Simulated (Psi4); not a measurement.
# SiH2 (SMILES [SiH2]) at wB97X-V/aug-cc-pVTZ

What is the vertical ionisation energy of SiH2 at wB97X-V/aug-cc-pVTZ? 

The results are computed with Psi4 1.11.

## 1. Starting point

SiH2 has 3 atoms, charge 0, and is taken as a singlet. As SMILES, `[SiH2]`. The coordinates come from a PBE0-D4/def2-TZVP relaxation.

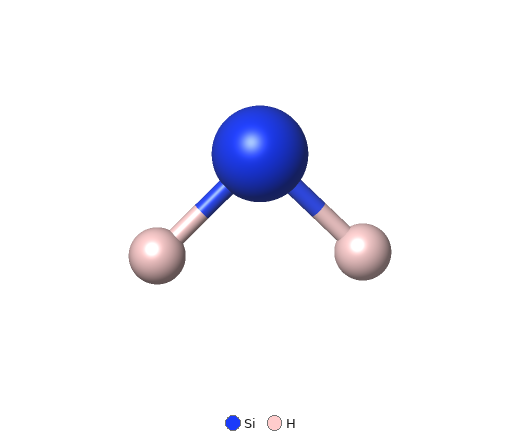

Viewed from a chosen angle; silicon blue, hydrogen pink.

## 2. The energy at wB97X-V/aug-cc-pVTZ

Input file run.py:

```python
import psi4

psi4.set_memory(2200000000)
psi4.set_num_threads(1)
psi4.core.set_output_file('h2si.out', False)

molecule = psi4.geometry("""
Si    -0.491200     0.468600    -0.213600
H      0.840300     0.578600     0.522500
H     -0.349100    -1.047200    -0.308900
symmetry c1
""")

options = {'reference': 'rks', 'puream': True, 'e_convergence': 1e-09, 'd_convergence': 1e-08, 'scf_type': 'pk', 'dft_radial_points': 99, 'dft_spherical_points': 590}
psi4.set_options(options)

E = psi4.energy('wb97x-v/aug-cc-pVTZ', molecule=molecule)
print(f'total energy {E:.8f} hartree = {E * 27.211386:.5f} eV')
for k, v in sorted(psi4.core.scalar_variables().items()):
    print(f'{k:45s} {v:18.10f}')
```

The run is started by

```bash
$ python run.py
```

h2si.out:

```text
=> Loading Basis Set <=

    Name: AUG-CC-PVTZ
    Role: ORBITAL
    Keyword: BASIS

         ---------------------------------------------------------
                                   SCF
                              RKS Reference
                        1 Threads,   2098 MiB Core
         ---------------------------------------------------------

  ==> Geometry <==

    Molecular point group: c1
    Full point group: Cs

    Geometry (in Angstrom), charge = 0, multiplicity = 1:

       Center              X                  Y                   Z               Mass
    ------------   -----------------  -----------------  -----------------  -----------------
         SI          -0.053788723294     0.047473989026    -0.000000000000    27.976926534650
         H            1.467596978103     0.158022655166     0.000000000000     1.007825032230
         H            0.025562163477    -1.475886630383    -0.000000000000     1.007825032230

  Running in c1 symmetry.

  Rotational constants: A =      7.86762  B =      7.04414  C =      3.71657 [cm^-1]
  Rotational constants: A = 235865.19038  B = 211177.93898  C = 111419.95372 [MHz]
  Nuclear repulsion =    9.956246036569164

  Charge       = 0
  Multiplicity = 1
  Electrons    = 16
  Nalpha       = 8
  Nbeta        = 8

  ==> Algorithm <==

  SCF Algorithm Type is PK.
  DIIS enabled.
  MOM disabled.
  Fractional occupation disabled.
  Guess Type is SAD.
  Energy threshold   = 1.00e-09
  Density threshold  = 1.00e-08
  Integral threshold = 1.00e-12

  ==> Primary Basis <==

  Basis Set: AUG-CC-PVTZ
    Blend: AUG-CC-PVTZ
    Number of shells: 34
    Number of basis functions: 96
    Number of Cartesian functions: 109
    Spherical Harmonics?: true
    Max angular momentum: 3

  ==> DFT Potential <==

   => LibXC <=

    Version 7.1.2

   => Composite Functional: WB97X-V <=

    wB97X-V Hyb-GGA Exchange-Correlation Functional

    Deriv               =              1
    GGA                 =           TRUE
    Meta                =          FALSE

    Exchange Hybrid     =           TRUE
    MP2 Hybrid          =          FALSE

   => Exchange-Correlation Functionals <=

    1.0000   wB97X-V range-separated functional

   => Exact (HF) Exchange <=

    0.8330            HF,LR [omega = 0.3000]
    0.1670               HF

   => LibXC Density Thresholds  <==

    XC_HYB_GGA_XC_WB97X_V:  1.00E-14

   => VV10 Non-Local Parameters <=

    VV10 B              =     6.0000E+00
    VV10 C              =     1.0000E-02

   => Molecular Quadrature <=

    Radial Scheme          =       TREUTLER
    Pruning Scheme         =           NONE
    Nuclear Scheme         =       TREUTLER

    Blocking Scheme        =         OCTREE
    BS radius alpha        =              1
    Pruning alpha          =              1
    Radial Points          =             99
    Spherical Points       =            590
    Total Points           =         171163
    Total Blocks           =           1332
    Max Points             =            256
    Max Functions          =             96
    Weights Tolerance      =       1.00E-15

  ==> Integral Setup <==

  Using in-core PK algorithm.
   Calculation information:
      Number of atoms:                   3
      Number of AO shells:              34
      Number of primitives:             86
      Number of atomic orbitals:       109
      Number of basis functions:        96

      Integral cutoff                 1.00e-12
      Number of threads:                 1

  Performing in-core PK
  Using 32524488 doubles for integral storage.
  We computed 177310 shell quartets total.
  Whereas there are 177310 unique shell quartets.

  Computing range-separated integrals for PK
  We computed 177310 wK shell quartets total.
  Whereas there are 177310 wK unique shell quartets.

  ==> DiskJK: Disk-Based J/K Matrices <==

    J tasked:                  Yes
    K tasked:                  Yes
    wK tasked:                 Yes
    Omega:               3.000E-01
    Memory [MiB]:             1098
    Schwarz Cutoff:          1E-12

  Cached 100.0% of DFT collocation blocks in 0.464 [GiB].

  Minimum eigenvalue in the overlap matrix is 3.3592317895E-04.
  Reciprocal condition number of the overlap matrix is 5.1459527220E-05.
    Using symmetric orthogonalization.

  ==> Pre-Iterations <==

  SCF Guess: Superposition of Atomic Densities via on-the-fly atomic UHF (no occupation information).

   -------------------------
    Irrep   Nso     Nmo
   -------------------------
     A         96      96
   -------------------------
    Total      96      96
   -------------------------

  ==> Iterations <==

                        Total Energy        Delta E     RMS |[F,P]|

   @RKS iter SAD:  -290.02300190817743   -2.90023e+02   0.00000e+00
   @RKS iter   1:  -290.55818681067512   -5.35185e-01   1.88375e-03 DIIS/ADIIS
   @RKS iter   2:  -290.56727630151971   -9.08949e-03   7.28830e-04 DIIS/ADIIS
   @RKS iter   3:  -290.56832903021365   -1.05273e-03   7.36344e-05 DIIS
   @RKS iter   4:  -290.56843953228071   -1.10502e-04   1.70111e-05 DIIS
   @RKS iter   5:  -290.56844711182930   -7.57955e-06   2.50905e-06 DIIS
   @RKS iter   6:  -290.56844723876588   -1.26937e-07   3.62953e-07 DIIS
   @RKS iter   7:  -290.56844724162295   -2.85706e-09   5.17904e-08 DIIS
   @RKS iter   8:  -290.56844724167803   -5.50813e-11   5.46259e-09 DIIS
  Energy and wave function converged.

  ==> Post-Iterations <==

   Electrons on quadrature grid:
      Ntotal   =   16.0000002265 ; deviation = 2.265e-07

    Orbital Energies [Eh]
    ---------------------

    Doubly Occupied:

       1A    -66.176990     2A     -5.410204     3A     -3.767101
       4A     -3.757375     5A     -3.754225     6A     -0.626403
       7A     -0.428896     8A     -0.335918

    Virtual:

       9A     -0.036606    10A      0.034245    11A      0.058891
      12A      0.065986    13A      0.069866    14A      0.076165
      15A      0.127166    16A      0.127797    17A      0.136761
      18A      0.137070    19A      0.141736    20A      0.142525
      21A      0.243501    22A      0.247012    23A      0.260067
      24A      0.262373    25A      0.294998    26A      0.301035
      27A      0.312057    28A      0.345123    29A      0.405531
      30A      0.419472    31A      0.422256    32A      0.429823
      33A      0.440519    34A      0.446223    35A      0.465776
      36A      0.501558    37A      0.550742    38A      0.555156
      39A      0.568996    40A      0.577411    41A      0.588508
      42A      0.589986    43A      0.625032    44A      0.643777
      45A      0.753558    46A      0.830121    47A      0.937667
      48A      0.940267    49A      0.943898    50A      0.944591
      51A      1.006335    52A      1.023414    53A      1.035797
      54A      1.105606    55A      1.123521    56A      1.160436
      57A      1.161639    58A      1.169095    59A      1.218076
      60A      1.229809    61A      1.270540    62A      1.302802
      63A      1.304789    64A      1.340132    65A      1.342032
      66A      1.369854    67A      1.425950    68A      1.447047
      69A      1.548530    70A      1.693891    71A      1.716998
      72A      1.782126    73A      1.795591    74A      2.020953
      75A      2.486521    76A      2.675474    77A      2.799016
      78A      2.839848    79A      3.186100    80A      3.757530
      81A      3.773652    82A      3.794780    83A      3.845814
      84A      3.900557    85A      3.934898    86A      3.967993
      87A      3.973668    88A      4.111630    89A      4.159397
      90A      4.162462    91A      4.176173    92A      4.196730
      93A      4.295269    94A      4.344816    95A      4.779891
      96A      5.561073

    Final Occupation by Irrep:
              A
    DOCC [     8 ]
    NA   [     8 ]
    NB   [     8 ]

  @RKS Final Energy:  -290.56844724167803

   => Energetics <=

    Nuclear Repulsion Energy =              9.9562460365691638
    One-Electron Energy =                -421.6958028301474997
    Two-Electron Energy =                 137.0827514376431679
    DFT Exchange-Correlation Energy =     -15.9797626417064365
    Empirical Dispersion Energy =           0.0000000000000000
    VV10 Nonlocal Energy =                  0.0681207559636303
    Total Energy =                       -290.5684472416779727

Computation Completed

Properties will be evaluated at   0.000000,   0.000000,   0.000000 [a0]

Properties computed using the SCF density matrix

 Multipole Moments:

 ------------------------------------------------------------------------------------
     Multipole            Electronic (a.u.)      Nuclear  (a.u.)        Total (a.u.)
 ------------------------------------------------------------------------------------

 L = 1.  Multiply by 2.5417464519 to convert [e a0] to [Debye]
 Dipole X            :         -1.3319375            1.3986185            0.0666809
 Dipole Y            :          1.1755985           -1.2344223           -0.0588237
 Dipole Z            :          0.0000000            0.0000000            0.0000000
 Magnitude           :                                                    0.0889189

 ------------------------------------------------------------------------------------

	total time  =         32 seconds =       0.53 minutes
```

Standard output:

```text
total energy -290.56844724 hartree = -7906.77018 eV
CURRENT ENERGY                                   -290.5684472417
CURRENT REFERENCE ENERGY                         -290.5684472417
DD SOLVATION ENERGY                                 0.0000000000
DFT FUNCTIONAL TOTAL ENERGY                      -290.5684472417
DFT TOTAL ENERGY                                 -290.5684472417
DFT VV10 ENERGY                                     0.0681207560
DFT XC ENERGY                                     -15.9797626417
GRID ELECTRONS ALPHA                                8.0000001132
GRID ELECTRONS BETA                                 8.0000001132
GRID ELECTRONS TOTAL                               16.0000002265
NUCLEAR REPULSION ENERGY                            9.9562460366
ONE-ELECTRON ENERGY                              -421.6958028301
PCM POLARIZATION ENERGY                             0.0000000000
PE ENERGY                                           0.0000000000
SCF ITERATION ENERGY                             -290.5684472417
SCF ITERATIONS                                      8.0000000000
SCF TOTAL ENERGY                                 -290.5684472417
TWO-ELECTRON ENERGY                               137.0827514376
XC GRID RADIAL POINTS                              99.0000000000
XC GRID SPHERICAL POINTS                          590.0000000000
XC GRID TOTAL POINTS                           171163.0000000000
```

Wall time 34 s (1 thread of AMD EPYC 7R43 (Zen 3), shared host); peak memory 1.1 GiB.

[end of part 1 of 2]
